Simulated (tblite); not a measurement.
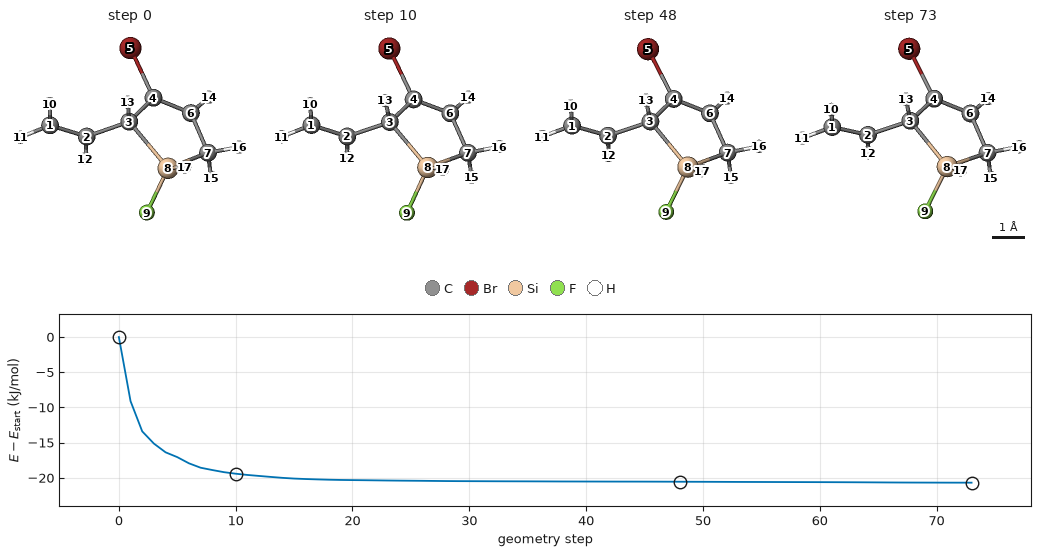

Frames of a relaxation of C6H8BrFSi, marked on the history of the run. The picture is a ball-and-stick view, seen at a tilt.

Computed with GFN2-xTB geometry optimisation, gas phase (tblite 0.8.0). 

Question: Describe the path.

Answer: After 73 geometry steps the energy has fallen by 20.7 kJ/mol. H12 moves most after the best rigid fit: 0.23 Å. Largest moves by element: H 0.23 Å, F 0.10 Å, C 0.09 Å, Br 0.09 Å, Si 0.06 Å. Some distances before and after: C4–Br5 1.848 → 1.909 Å, C3–Si8 1.972 → 1.920 Å, Si8–H17 1.492 → 1.450 Å, C3–C4 1.538 → 1.501 Å. Bond angles that change, for instance: F9–Si8–H17 113.4° → 105.2°, Si8–C3–H13 106.2° → 112.5°, C7–Si8–H17 114.2° → 119.5°. From step 0 to 10: H13 moves most (0.10 Å), energy −19.4 kJ/mol. From step 10 to 48: H12 moves most (0.09 Å), energy −1.14 kJ/mol. From step 48 to 73: H10 moves most (0.13 Å), energy −0.13 kJ/mol.

Time and hardware: the GFN2-xTB geometry optimisation behind this (17 atoms in its input) needed 2.4 s on one thread of Intel Xeon at 2.5 GHz, with a peak memory of 0.18 GiB. The host was shared with other jobs.
